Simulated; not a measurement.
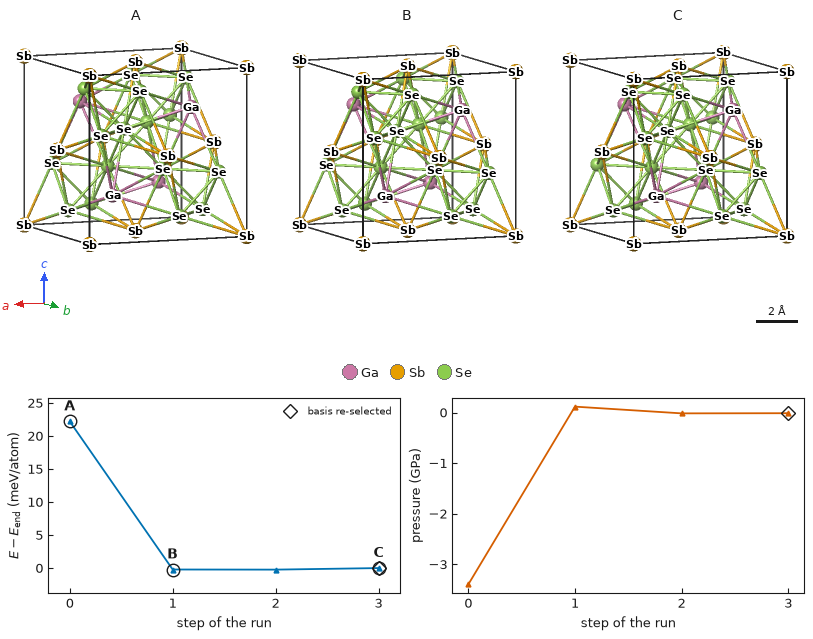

Frames of a relaxation of a crystal of GaSbSe4 (a generated structure, set up in F-43m), marked on the history of the run. Style: ball-and-stick. Shown: the conventional cell (4 times the calculation's cell), from a free direction. Lengths and directions refer to the drawn axes.

Computed with DFT PBE, scalar-relativistic, plane waves, PAW.

The input:
```yaml
crystal:
  lattice:
    - [0.0, 4.23831364, 4.23831364]
    - [4.23831364, 0.0, 4.23831364]
    - [4.23831364, 4.23831364, 0.0]
  atoms:
    - { symbol: Ga, position: [0.75, 0.75, 0.75] }
    - { symbol: Sb, position: [0.0, 0.0, 0.0] }
    - { symbol: Se, position: [0.37538324, 0.37538324, 0.87385029] }
    - { symbol: Se, position: [0.87385029, 0.37538324, 0.37538324] }
    - { symbol: Se, position: [0.37538324, 0.37538324, 0.37538324] }
    - { symbol: Se, position: [0.37538324, 0.87385029, 0.37538324] }
basis:
  ecutwfc: 420
kpoints:
  mp_grid: { grid: [8, 8, 8] }
hamiltonian:
  xc: pbe
scf:
  occupations: { method: gaussian, width: 0.1 }
output:
  forces: true
  stress: true
  eigenvalues: true
relax:
  adjacent_minimum: "off"
  f_tol: 0.01
  max_steps: 80
  cell: { stress_tol: 0.05 }
```

Command:
```bash
dft run input.yaml --threads 1 --pin off --max-ram 2048MiB --backend cpu --events-out ev --progress --plain --runs-dir out
```

**What happens along the run?**

Over 2 accepted moves (3 points after the start) the energy falls by 22.2 meV per atom. The largest force component goes from 0.0022 to 0.0012 eV/Å. The pressure goes from −3.40 to −0.01 GPa. At 1 point the geometry stayed and the basis and grid were re-selected for the new cell (energy shift of 0.2 meV per atom at most each time). The atoms keep their places relative to the cell (all moves are under 0.005 Å). Cell: a = b = c 8.477 → 8.254 Å (−2.6 %). Volume −7.7 %. Near-neighbour distances that change, for instance: Sb2–Se3 3.515 → 3.423 Å, Ga1–Se3 3.513 → 3.421 Å, Se3–Se4 3.006 → 2.927 Å, Se3–Se4 (another image) 2.988 → 2.910 Å. The space group stays F-43m (No. 216). Cost: 42 s on 1 thread of Intel(R) Xeon(R) 6975P-C (Granite Rapids), on a shared host, peak memory 0.59 GiB. Energy changes below include the shifts from bases selected anew. From step 0 to 1: volume −7.9 %, energy −22.4 meV per atom. From step 1 to 3: volume +0.3 %, energy +0.2 meV per atom.
